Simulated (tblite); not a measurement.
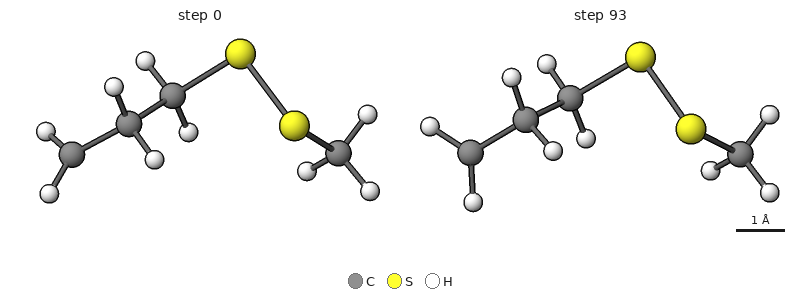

The structure of C$_{4}$H$_{9}$S$_{2}$ (multiplicity 2) before (left) and after (right) a relaxation, at one scale.

A ball-and-stick model, seen at a tilt.

Method: tblite 0.8.0, GFN2-xTB geometry optimisation, gas phase. 

Question: Describe what moved and what it gained.

Answer: The largest move after the best rigid fit is that of an H atom, 0.87 Å. By element the largest moves are H 0.87 Å, C 0.13 Å, S 0.12 Å. Near-neighbour distances that change, for instance: S–S 2.065 → 2.027 Å, C–S 1.814 → 1.831 Å, C–H 1.089 → 1.073 Å, C–H 1.102 → 1.089 Å. Bond angles that change, for instance: C–C–H 108.0° → 111.1°, H–C–H 106.1° → 109.0°, H–C–H 106.5° → 109.4°. Over 93 geometry steps the energy falls by 2.11 kcal/mol. Cost: 0.53 s on 1 thread of Arm Neoverse V1, with other jobs on the host.
